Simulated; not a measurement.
```sh
dft run in.yaml --threads 4 --pin off --events-out ev --progress --plain --max-ram 9574MiB
```

```yaml
crystal:
  periodic: [false, false, false]
  atoms:
    - {symbol: B, position_ang: [-1.972664, 0.023279, -0.297338]}
    - {symbol: H, position_ang: [-2.093300, -0.624690, 0.689628]}
    - {symbol: Cl, position_ang: [-1.777424, -0.770951, -1.826280]}
    - {symbol: Cl, position_ang: [-1.993749, 1.754077, -0.194975]}
basis:
  gaussian: {orbitals: def2-TZVPP}
hamiltonian: {xc: {name: r2SCAN0}, dispersion: d4}
```

Work out the structure from the coordinates.

The molecule is BCl₂H. This geometry has C2v symmetry. All atoms lie on one plane. Coordination: 1 B trigonal planar.

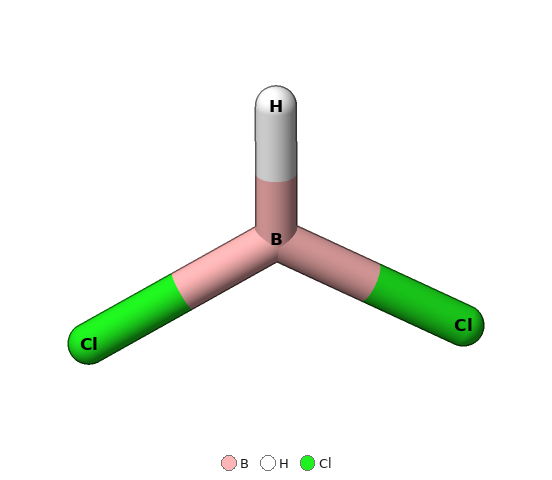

The r2SCAN0-D4/def2-TZVPP run behind this (4 atoms in its input) took 1.5 s on 4 threads of virtual AMD Turin. The host was shared, and the program was a development build.
